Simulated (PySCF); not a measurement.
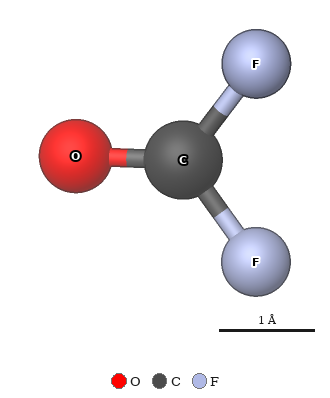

Fig. 1: The starting structure (ball-and-stick view, seen at a tilt).

Run report: CF$_{2}$O, geometry relaxation (part 1 of 2)

System: CF$_{2}$O, SMILES O=C(F)F.
Method: PBE/def2-SVP, RKS (PySCF 2.14.0).

The geometry comes from this level: GFN2-xTB symmetrised.

## The input (input.py)
```python
# O=C(F)F
from pyscf import gto, dft, symm
from pyscf.hessian import thermo
from pyscf.geomopt.geometric_solver import kernel as optimise

mol = gto.M(
    atom='input.xyz',
    max_memory=1860,
    verbose=3,
    basis='def2-svp',
)

mf = dft.RKS(mol, xc='pbe')
mf.conv_tol = 1e-10
mf.grids.level = 5
converged, mol_eq = optimise(mf, maxsteps=60, convergence_set='GAU_TIGHT')
print('converged:', converged)
print(mol_eq.tostring())

mf.reset(mol_eq)
mol = mol_eq
mf.kernel()
if not mf.converged:
    mf = mf.newton().run(mf.mo_coeff, mf.mo_occ)
e_tot = mf.e_tot
print('Final energy', e_tot)
hess = mf.Hessian().kernel()
modes = thermo.harmonic_analysis(mol, hess)
thermo.dump_normal_mode(mol, modes)
symm.geom.TOLERANCE = 1e-3  # for the symmetry number
th = thermo.thermo(mf, modes['freq_au'], 298.15, 101325)
thermo.dump_thermo(mol, th)
```

## File input.xyz
```
4
CF2O
O     -1.311174    -0.165872     0.162268
C     -0.169874    -0.021712     0.021258
F      0.783686    -0.831902     0.430828
F      0.427906     0.985318    -0.580922
```

Hardware: 1 thread of Arm Neoverse V2, 24 GiB of memory available, shared host.

Launched with:
```bash
OMP_NUM_THREADS=1 python input.py
```

## What the program printed
```
#|     Arguments passed to driver run_optimizer():      |#
convergence_set           GAU_TIGHT
customengine              <pyscf.geomopt.geometric_solver.PySCFEngine object>
maxiter                   60
----------------------------------------------------------
Custom engine selected.
Bonds will be generated from interatomic distances less than 1.20 times sum of covalent radii
12 internal coordinates being used (instead of 12 Cartesians)
Internal coordinate system (atoms numbered from 1):
Distance 1-2
Distance 2-3
Distance 2-4
Angle 1-2-4
Angle 3-2-4
Out-of-Plane 2-1-3-4
Translation-X 1-4
Translation-Y 1-4
Translation-Z 1-4
Rotation-A 1-4
Rotation-B 1-4
Rotation-C 1-4
<class 'geometric.internal.Distance'> : 3
<class 'geometric.internal.Angle'> : 2
<class 'geometric.internal.OutOfPlane'> : 1
<class 'geometric.internal.TranslationX'> : 1
<class 'geometric.internal.TranslationY'> : 1
<class 'geometric.internal.TranslationZ'> : 1
<class 'geometric.internal.RotationA'> : 1
<class 'geometric.internal.RotationB'> : 1
<class 'geometric.internal.RotationC'> : 1
> ===== Optimization Info: ====
> Job type: Energy minimization
> Maximum number of optimization cycles: 60
> Initial / maximum trust radius (Angstrom): 0.100 / 0.300
> Convergence Criteria:
> Will converge when all 5 criteria are reached:
>  |Delta-E| < 1.00e-06
>  RMS-Grad  < 1.00e-05
>  Max-Grad  < 1.50e-05
>  RMS-Disp  < 4.00e-05
>  Max-Disp  < 6.00e-05
> === End Optimization Info ===

Geometry optimization cycle 1
Cartesian coordinates (Angstrom)
 Atom        New coordinates             dX        dY        dZ
   O  -1.311174  -0.165872   0.162268    0.000000  0.000000 -0.000000
   C  -0.169874  -0.021712   0.021258    0.000000  0.000000  0.000000
   F   0.783686  -0.831902   0.430828    0.000000  0.000000  0.000000
   F   0.427906   0.985318  -0.580922    0.000000 -0.000000  0.000000

WARN: Mole.unit (angstrom) is changed to Bohr

converged SCF energy = -312.480513880598
--------------- RKS_Scanner gradients ---------------
         x                y                z
0 O     0.0520340894     0.0066847931    -0.0065144807
1 C    -0.0413878316    -0.0054379200     0.0052834657
2 F    -0.0076025231     0.0111503098    -0.0059380457
3 F    -0.0030409802    -0.0123891231     0.0071618211
----------------------------------------------
cycle 1: E = -312.480513881  dE = -312.481  norm(grad) = 0.0706861
Step    0 : Gradient = 3.534e-02/5.286e-02 (rms/max) Energy = -312.4805138806
Hessian Eigenvalues: 4.50000e-02 5.00000e-02 5.00000e-02 ... 6.27249e-01 6.27865e-01 1.28464e+00

Geometry optimization cycle 2
Cartesian coordinates (Angstrom)
 Atom        New coordinates             dX        dY        dZ
   O  -1.318720  -0.175781   0.168507   -0.007546 -0.009909  0.006239
   C  -0.158956  -0.014734   0.016219    0.010918  0.006978 -0.005039
   F   0.779359  -0.852882   0.443060   -0.004327 -0.020980  0.012232
   F   0.428744   1.008887  -0.594047    0.000838  0.023569 -0.013125
converged SCF energy = -312.481928017792
--------------- RKS_Scanner gradients ---------------
         x                y                z
0 O     0.0089060544    -0.0028245013     0.0012265310
1 C    -0.0051253859     0.0030433581    -0.0016874801
2 F    -0.0039212685    -0.0032551403     0.0021242906
3 F     0.0001453825     0.0030446840    -0.0016705294
----------------------------------------------
cycle 2: E = -312.481928018  dE = -0.00141414  norm(grad) = 0.0130287
Step    1 : Displace = 2.076e-02/2.710e-02 (rms/max) Trust = 1.000e-01 (=) Grad = 6.514e-03/9.423e-03 (rms/max) E (change) = -312.4819280178 (-1.414e-03) Quality = 0.885
Hessian Eigenvalues: 4.50054e-02 4.99998e-02 5.00000e-02 ... 6.22231e-01 6.91908e-01 1.04493e+00

Geometry optimization cycle 3
Cartesian coordinates (Angstrom)
 Atom        New coordinates             dX        dY        dZ
   O  -1.341838  -0.153975   0.156512   -0.023118  0.021806 -0.011995
   C  -0.164304  -0.030527   0.027581   -0.005348 -0.015793  0.011362
   F   0.810449  -0.842657   0.434924    0.031090  0.010225 -0.008136
   F   0.425896   0.992211  -0.584899   -0.002848 -0.016676  0.009148
converged SCF energy = -312.481590875279
--------------- RKS_Scanner gradients ---------------
         x                y                z
0 O    -0.0143512780     0.0054612430    -0.0027069137
1 C     0.0048338633    -0.0056736478     0.0038470703
2 F     0.0095699142     0.0006393987    -0.0011177361
3 F    -0.0000539893    -0.0004170844    -0.0000313609
----------------------------------------------
cycle 3: E = -312.481590875  dE = 0.000337143  norm(grad) = 0.0201715
Step    2 : Displace = 2.769e-02/3.398e-02 (rms/max) Trust = 1.414e-01 (+) Grad = 1.009e-02/1.559e-02 (rms/max) E (change) = -312.4815908753 (+3.371e-04) Quality = -0.630
Hessian Eigenvalues: 4.50656e-02 4.99995e-02 5.00000e-02 ... 6.37490e-01 8.49810e-01 1.08896e+00

Geometry optimization cycle 4
Cartesian coordinates (Angstrom)
 Atom        New coordinates             dX        dY        dZ
   O  -1.330086  -0.165776   0.162876    0.011752 -0.011801  0.006364
   C  -0.161867  -0.022219   0.022039    0.002437  0.008308 -0.005542
   F   0.793849  -0.846435   0.438135   -0.016601 -0.003779  0.003211
   F   0.428320   0.999446  -0.588898    0.002423  0.007234 -0.003999
converged SCF energy = -312.482121172846
--------------- RKS_Scanner gradients ---------------
         x                y                z
0 O    -0.0021268081     0.0010067459    -0.0006579671
1 C    -0.0001646931    -0.0010897900     0.0011233573
2 F     0.0021209446    -0.0003834921    -0.0000393811
3 F     0.0001719448     0.0004760752    -0.0004354295
----------------------------------------------
cycle 4: E = -312.482121173  dE = -0.000530298  norm(grad) = 0.00367958
Step    3 : Displace = 1.412e-02/1.782e-02 (rms/max) Trust = 1.385e-02 (-) Grad = 1.840e-03/2.443e-03 (rms/max) E (change) = -312.4821211728 (-5.303e-04) Quality = 1.027
Hessian Eigenvalues: 4.50356e-02 4.99994e-02 5.00000e-02 ... 6.28085e-01 8.43647e-01 1.08555e+00

Geometry optimization cycle 5
Cartesian coordinates (Angstrom)
 Atom        New coordinates             dX        dY        dZ
   O  -1.327576  -0.167904   0.165777    0.002510 -0.002128  0.002901
   C  -0.161495  -0.022188   0.017574    0.000372  0.000031 -0.004465
   F   0.789908  -0.846133   0.439454   -0.003940  0.000303  0.001320
   F   0.429294   1.000829  -0.588241    0.000975  0.001383  0.000658
converged SCF energy = -312.482134171465
--------------- RKS_Scanner gradients ---------------
         x                y                z
0 O     0.0003608591     0.0002805356     0.0005509835
1 C    -0.0006545859    -0.0008807972    -0.0013012446
2 F     0.0000792476     0.0002108500     0.0004319923
3 F     0.0002170964     0.0003996150     0.0003096121
----------------------------------------------
cycle 5: E = -312.482134171  dE = -1.29986e-05  norm(grad) = 0.00198748
Step    4 : Displace = 3.868e-03/4.584e-03 (rms/max) Trust = 1.958e-02 (+) Grad = 9.937e-04/1.702e-03 (rms/max) E (change) = -312.4821341715 (-1.300e-05) Quality = 0.617
Hessian Eigenvalues: 4.99763e-02 5.00000e-02 5.00000e-02 ... 6.18853e-01 8.07877e-01 1.08991e+00

Geometry optimization cycle 6
Cartesian coordinates (Angstrom)
 Atom        New coordinates             dX        dY        dZ
   O  -1.325941  -0.171733   0.163800    0.001635 -0.003829 -0.001977
   C  -0.160560  -0.016533   0.024443    0.000935  0.005655  0.006869
   F   0.786813  -0.847849   0.437524   -0.003095 -0.001716 -0.001930
   F   0.429682   1.000117  -0.590646    0.000387 -0.000711 -0.002405
converged SCF energy = -312.482108221853
--------------- RKS_Scanner gradients ---------------
         x                y                z
0 O     0.0019083377    -0.0014206961    -0.0006467538
1 C    -0.0004293533     0.0022870295     0.0021329771
2 F    -0.0015354861    -0.0002809329    -0.0007850758
3 F     0.0000595293    -0.0005779568    -0.0007103215
----------------------------------------------
cycle 6: E = -312.482108222  dE = 2.59496e-05  norm(grad) = 0.0044652
Step    5 : Displace = 5.562e-03/8.946e-03 (rms/max) Trust = 1.958e-02 (=) Grad = 2.233e-03/3.157e-03 (rms/max) E (change) = -312.4821082219 (+2.595e-05) Quality = -1.492
Rejecting step - quality is lower than -1.0
Hessian Eigenvalues: 4.99763e-02 5.00000e-02 5.00000e-02 ... 6.18853e-01 8.07877e-01 1.08991e+00

Geometry optimization cycle 7
Cartesian coordinates (Angstrom)
 Atom        New coordinates             dX        dY        dZ
   O  -1.326885  -0.169589   0.164651   -0.000944  0.002144  0.000851
   C  -0.160977  -0.019457   0.021077   -0.000416 -0.002924 -0.003366
   F   0.788614  -0.846987   0.438477    0.001801  0.000862  0.000953
   F   0.429332   1.000439  -0.589463   -0.000350  0.000322  0.001183
converged SCF energy = -312.482137323776
--------------- RKS_Scanner gradients ---------------
         x                y                z
0 O     0.0009266859    -0.0004925744    -0.0000885072
1 C    -0.0003868607     0.0006516414     0.0004542329
2 F    -0.0006194468    -0.0000604023    -0.0001722335
3 F     0.0000823013    -0.0000897052    -0.0002024705
----------------------------------------------
cycle 7: E = -312.482137324  dE = -2.91019e-05  norm(grad) = 0.0015371
Step    6 : Displace = 2.719e-03/4.472e-03 (rms/max) Trust = 2.781e-03 (x) Grad = 7.686e-04/1.053e-03 (rms/max) E (change) = -312.4821373238 (-3.152e-06) Quality = 0.240
Hessian Eigenvalues: 4.99830e-02 5.00000e-02 5.00000e-02 ... 6.19606e-01 8.18481e-01 1.08147e+00

Geometry optimization cycle 8
Cartesian coordinates (Angstrom)
 Atom        New coordinates             dX        dY        dZ
   O  -1.327784  -0.168279   0.164556   -0.000899  0.001310 -0.000095
   C  -0.161174  -0.020884   0.020455   -0.000197 -0.001427 -0.000621
   F   0.790004  -0.846856   0.438732    0.001390  0.000131  0.000254
   F   0.428967   1.000177  -0.588764   -0.000365 -0.000263  0.000699
converged SCF energy = -312.48214051518
--------------- RKS_Scanner gradients ---------------
         x                y                z
0 O    -0.0000528901     0.0000553086    -0.0000455122
1 C    -0.0000655479    -0.0000680502     0.0000841258
2 F     0.0001088289    -0.0000342466     0.0000042896
3 F     0.0000119822     0.0000564783    -0.0000519159
----------------------------------------------
cycle 8: E = -312.482140515  dE = -3.1914e-06  norm(grad) = 0.000207354
Step    7 : Displace = 1.384e-03/1.604e-03 (rms/max) Trust = 1.359e-03 (-) Grad = 1.037e-04/1.265e-04 (rms/max) E (change) = -312.4821405152 (-3.191e-06) Quality = 0.919
Hessian Eigenvalues: 4.99302e-02 5.00000e-02 5.00000e-02 ... 6.24802e-01 8.54053e-01 1.08305e+00

Geometry optimization cycle 9
Cartesian coordinates (Angstrom)
 Atom        New coordinates             dX        dY        dZ
   O  -1.327725  -0.168461   0.164711    0.000059 -0.000182  0.000156
   C  -0.161181  -0.020917   0.020404   -0.000006 -0.000033 -0.000052
   F   0.789746  -0.846982   0.438798   -0.000258 -0.000126  0.000067
   F   0.429073   1.000123  -0.588561    0.000106 -0.000053  0.000203
converged SCF energy = -312.482140567023
--------------- RKS_Scanner gradients ---------------
         x                y                z
0 O     0.0000239405     0.0000015221     0.0000027626
1 C    -0.0000426335    -0.0000171696    -0.0000006939
2 F     0.0000048834     0.0000057977     0.0000035256
3 F     0.0000162857     0.0000193586    -0.0000145517
----------------------------------------------
cycle 9: E = -312.482140567  dE = -5.18436e-08  norm(grad) = 6.01466e-05
Step    8 : Displace = 1.605e-04/1.944e-04 (rms/max) Trust = 1.922e-03 (+) Grad = 3.007e-05/4.597e-05 (rms/max) E (change) = -312.4821405670 (-5.184e-08) Quality = 0.951
Hessian Eigenvalues: 4.49718e-02 5.00000e-02 5.00000e-02 ... 6.25769e-01 8.96853e-01 1.12326e+00

Geometry optimization cycle 10
Cartesian coordinates (Angstrom)
 Atom        New coordinates             dX        dY        dZ
   O  -1.327760  -0.168521   0.164755   -0.000034 -0.000060  0.000044
   C  -0.161193  -0.021010   0.020513   -0.000012 -0.000093  0.000109
   F   0.789652  -0.847182   0.438855   -0.000095 -0.000200  0.000056
   F   0.429099   1.000031  -0.588350    0.000026 -0.000092  0.000211
converged SCF energy = -312.48214056884
--------------- RKS_Scanner gradients ---------------
         x                y                z
0 O     0.0000131778    -0.0000010773     0.0000012297
1 C    -0.0000096494    -0.0000013008    -0.0000024505
2 F    -0.0000040663     0.0000065639     0.0000008793
3 F     0.0000030603     0.0000053387    -0.0000085936
----------------------------------------------
cycle 10: E = -312.482140569  dE = -1.81649e-09  norm(grad) = 2.11954e-05
Step    9 : Displace = 1.683e-05/2.399e-05 (rms/max) Trust = 2.719e-03 (+) Grad = 1.060e-05/1.328e-05 (rms/max) E (change) = -312.4821405688 (-1.816e-09) Quality = 0.419
Hessian Eigenvalues: 7.53016e-03 5.00000e-02 5.00000e-02 ... 7.25263e-01 8.89793e-01 1.11231e+00

Geometry optimization cycle 11
Cartesian coordinates (Angstrom)
 Atom        New coordinates             dX        dY        dZ
   O  -1.328012  -0.168884   0.165047   -0.000252 -0.000363  0.000292
   C  -0.161329  -0.021634   0.021146   -0.000136 -0.000625  0.000634
   F   0.789112  -0.848379   0.439200   -0.000540 -0.001197  0.000346
   F   0.429308   0.999477  -0.587047    0.000210 -0.000555  0.001303
converged SCF energy = -312.482140562588
--------------- RKS_Scanner gradients ---------------
         x                y                z
0 O    -0.0000408390    -0.0000077491    -0.0000000470
1 C     0.0001054627     0.0000525770    -0.0000191791
2 F    -0.0000235840     0.0000119184    -0.0000070012
3 F    -0.0000382261    -0.0000471171     0.0000174381
----------------------------------------------
cycle 11: E = -312.482140563  dE = 6.25198e-09  norm(grad) = 0.000143927
Step   10 : Displace = 4.611e-05/6.335e-05 (rms/max) Trust = 2.719e-03 (=) Grad = 7.196e-05/1.194e-04 (rms/max) E (change) = -312.4821405626 (+6.252e-09) Quality = -0.317
Poor-quality step dominated by net translation/rotation detected; will project out net forces and torques past this point.
Hessian Eigenvalues: 2.81739e-03 5.00000e-02 5.00000e-02 ... 8.43347e-01 8.85503e-01 1.39411e+00

Geometry optimization cycle 12
Cartesian coordinates (Angstrom)
 Atom        New coordinates             dX        dY        dZ
   O  -1.328318  -0.169310   0.165401   -0.000305 -0.000426  0.000354
   C  -0.161527  -0.022395   0.021875   -0.000198 -0.000760  0.000729
   F   0.788492  -0.849776   0.439608   -0.000620 -0.001397  0.000408
   F   0.429576   0.998852  -0.585534    0.000267 -0.000625  0.001513
converged SCF energy = -312.482140554807
```

Timing: the PySCF run behind this (4 atoms in its input) needed 2.5 min of wall time on one thread of Arm Neoverse V2. The machine was shared, so the time is rough.
